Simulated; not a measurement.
**AlGeH4NO: energies of removing a hydrogen in Python**

Wanted for AlGeH4NO: energies of removing a hydrogen.

Program: an electronic-structure code, driven from Python. Level of theory: r2SCAN0/6-31G*. These are calculated values, not measurements.

## 1. The system

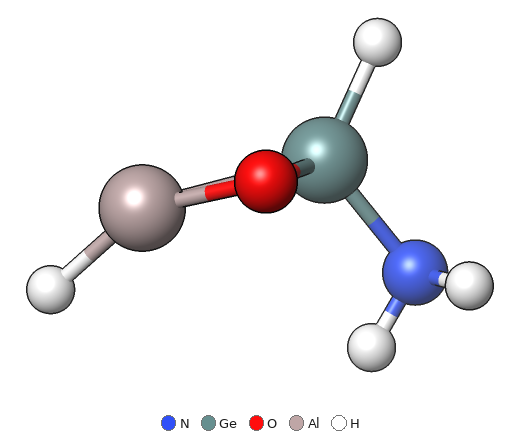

The structure that the script starts from, seen from a chosen angle (nitrogen blue, germanium teal, oxygen red, aluminium light grey, hydrogen white).

The script holds or builds the structure itself.

## 2. The script

algeh4no.py reads:

```python
'''Cost of removing each kind of hydrogen from AlGeH4NO, fragments frozen.'''

import dft as az


def total_energy(molecule, charge=0, unpaired=0):
    calc = molecule.calculation().basis(gaussian='6-31G*').functional('r2scan0')
    if charge:
        calc = calc.charge(charge)
    if unpaired:
        calc = calc.spin('collinear', total=unpaired)
    return calc.run().report['free_energy_ev']

def without(molecule, index):
    rest = az.Crystal.molecule()
    for i, site in enumerate(molecule.cartesian_sites):
        if i != index:
            rest = rest.atom(site.symbol, site.position_ang)
    return rest

geometry = (
    az.Crystal.molecule()
    .atom('N', (-1.0129, 1.1571, 0.493))
    .atom('Ge', (0.3787, 0.0557, 0.7714))
    .atom('O', (1.3341, -0.0469, -0.7515))
    .atom('Al', (0.6969, -1.7004, -0.8565))
    .atom('H', (-0.6711, 2.0659, 0.0379))
    .atom('H', (-1.661, 0.7689, -0.2481))
    .atom('H', (1.3429, 0.4526, 1.9496))
    .atom('H', (-0.3154, -2.8101, -1.4516))
)

whole = total_energy(geometry, 0)
hydrogen = total_energy(az.Crystal.molecule().atom('H', (0, 0, 0)), 0, 1)
print(f'E(molecule) = {whole:.5f} eV, E(H) = {hydrogen:.5f} eV')
for index in [5, 6, 7]:
    radical = total_energy(without(geometry, index), 0, 1)
    print(f'H{index}: homolysis {96.485332 * (radical + hydrogen - whole):.1f} kJ/mol')
```

## 3. What the engine is handed

The engine receives this input (first run):

```yaml
crystal:
  periodic: [false, false, false]
  atoms:
    - { symbol: "N", position_ang: [-1.0129, 1.1571, 0.493] }
    - { symbol: Ge, position_ang: [0.3787, 0.0557, 0.7714] }
    - { symbol: O, position_ang: [1.3341, -0.0469, -0.7515] }
    - { symbol: Al, position_ang: [0.6969, -1.7004, -0.8565] }
    - { symbol: H, position_ang: [-0.6711, 2.0659, 0.0379] }
    - { symbol: H, position_ang: [-1.661, 0.7689, -0.2481] }
    - { symbol: H, position_ang: [1.3429, 0.4526, 1.9496] }
    - { symbol: H, position_ang: [-0.3154, -2.8101, -1.4516] }
basis:
  gaussian:
    orbitals: "6-31G*"
hamiltonian:
  xc: r2scan0
```

## 4. The run

Started as:

```bash
> python algeh4no.py
```

Output:

```text
E(molecule) = -66704.44774 eV, E(H) = -13.55743 eV
H5: homolysis 437.0 kJ/mol
H6: homolysis 307.0 kJ/mol
H7: homolysis 219.6 kJ/mol
```

It took 53 s on 1 thread of AMD EPYC 7B13 (Zen 3), shared host; peak memory 0.37 GiB.

## 5. Inputs of later runs

The engine's inputs for some of the other runs:

Run 3, against run 1:

```diff
@@ -9 +8,0 @@
-    - { symbol: H, position_ang: [-1.661, 0.7689, -0.2481] }
@@ -16,0 +16,3 @@
+magnetization:
+  spin_polarized: true
+  initial_magnetization: 1.0
```

Run 4, against run 1:

```diff
@@ -10 +9,0 @@
-    - { symbol: H, position_ang: [1.3429, 0.4526, 1.9496] }
@@ -16,0 +16,3 @@
+magnetization:
+  spin_polarized: true
+  initial_magnetization: 1.0
```

Run 5, against run 1:

```diff
@@ -11 +10,0 @@
-    - { symbol: H, position_ang: [-0.3154, -2.8101, -1.4516] }
@@ -16,0 +16,3 @@
+magnetization:
+  spin_polarized: true
+  initial_magnetization: 1.0
```

## 6. What the script built

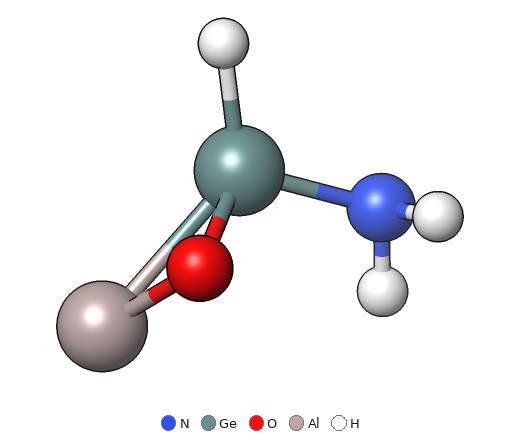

The system of run 5 as the script built it (7 atoms; nitrogen blue, germanium teal, oxygen red, aluminium light grey, hydrogen white).

## 7. What each run gave

The 5 runs, in the order started:

| run | system | unpaired or total moment | energy (eV) | <S²> | SCF cycles | CPU time (s) |
| --- | --- | --- | --- | --- | --- | --- |
| 1 | AlGeH4NO | not set | -66704.4477 | 0.00 | 21 | 5.7 |
| 2 | H | 1 | -13.5574 | 0.75 | 8 | 0.17 |
| 3 | AlGeH3NO | 1 | -66686.3611 | 0.76 | 54 | 19 |
| 4 | AlGeH3NO | 1 | -66687.7086 | 0.78 | 40 | 16 |
| 5 | AlGeH3NO | 1 | -66688.6148 | 0.79 | 27 | 12 |

Totals carry meaning only in balanced differences at one level of theory.

## 8. Summary of results

| quantity | value |
| --- | --- |
| weakest bond to hydrogen among those tried (homolysis) | H7 (counted from 0), 219.6 kJ/mol |
| runs compared | 5 |

What this shows: Atoms are numbered as in the script, from 0. The fragments aren't relaxed and zero-point energy is left out, so these aren't bond dissociation enthalpies. All 5 runs converged (8 to 54 cycles). The geometry is a force-field or estimated start, not a minimum of this method, and the basis set is short of its limit. All parts are taken at fixed geometry, without zero-point energy.
